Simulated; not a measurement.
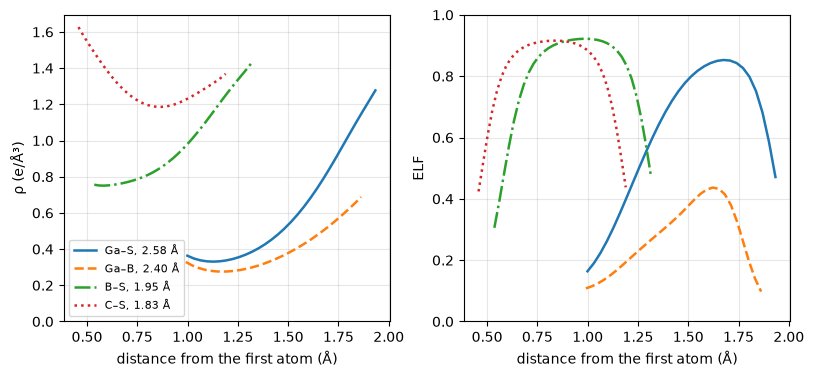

CH6BGaS. Electron density and electron localisation function along straight lines between neighbouring atoms. The curves leave out the atomic cores.

Geometry: B3LYP-D3(BJ)/def2-SVP.

The calculation used isolated molecule in a Gaussian basis; Kohn-Sham density functional theory, functional PBE0.

The calculation's input:

```
crystal:
  periodic: [false, false, false]
  atoms:
    - {symbol: C, position_ang: [-0.481806, 0.013664, -2.976726]}
    - {symbol: B, position_ang: [0.545705, -0.108039, -0.232852]}
    - {symbol: Ga, position_ang: [-1.764995, 0.366282, 0.225763]}
    - {symbol: S, position_ang: [-0.100213, 1.138500, -1.584953]}
    - {symbol: H, position_ang: [-0.852595, 0.613619, -3.818751]}
    - {symbol: H, position_ang: [0.435650, -0.512546, -3.275612]}
    - {symbol: H, position_ang: [-1.242262, -0.730755, -2.695422]}
    - {symbol: H, position_ang: [-0.269712, -1.064288, -0.195298]}
    - {symbol: H, position_ang: [0.411322, 0.522098, 0.831772]}
    - {symbol: H, position_ang: [1.669643, -0.517852, -0.411100]}
basis:
  gaussian:
    orbitals: def2-TZVPD
magnetization:
  spin_polarized: false
  initial_magnetization: 0
output: {forces: true, orbitals: {seedname: orbitals}}
hamiltonian:
  xc: {name: PBE0}
```

Run with:

```sh
dft run input.yaml --threads 2 --pin off --max-ram 4350MiB --events-out events.jsonl --progress --plain --runs-dir runs
```

Q: What can be read from the curves?

A: Ga–S (2.58 Å): ρ at the midpoint is about 0.37 e/Å³, with its minimum of 0.33 e/Å³ about 1.1 Å from Ga; the ELF peaks at about 0.85 in the valence shell of S, 0.9 Å from its nucleus, and is about 0.55 at the midpoint.
Ga–B (2.40 Å): ρ at the midpoint is about 0.28 e/Å³; the ELF is about 0.20 at the midpoint.
B–S (1.95 Å): ρ is about 0.95 e/Å³ halfway, with its minimum of 0.75 e/Å³ about 0.6 Å from B; the ELF peaks at about 0.90 between the atoms; localised, covalent bonding.
C–S (1.83 Å): ρ at the midpoint is about 1.2 e/Å³; the ELF peaks at about 0.90 between the atoms, as expected for a covalent bond.

Timing: the run behind this (10 atoms in its input) took 17 s on 2 threads of Arm Neoverse N1. The host was shared with other jobs. The program was a development build.
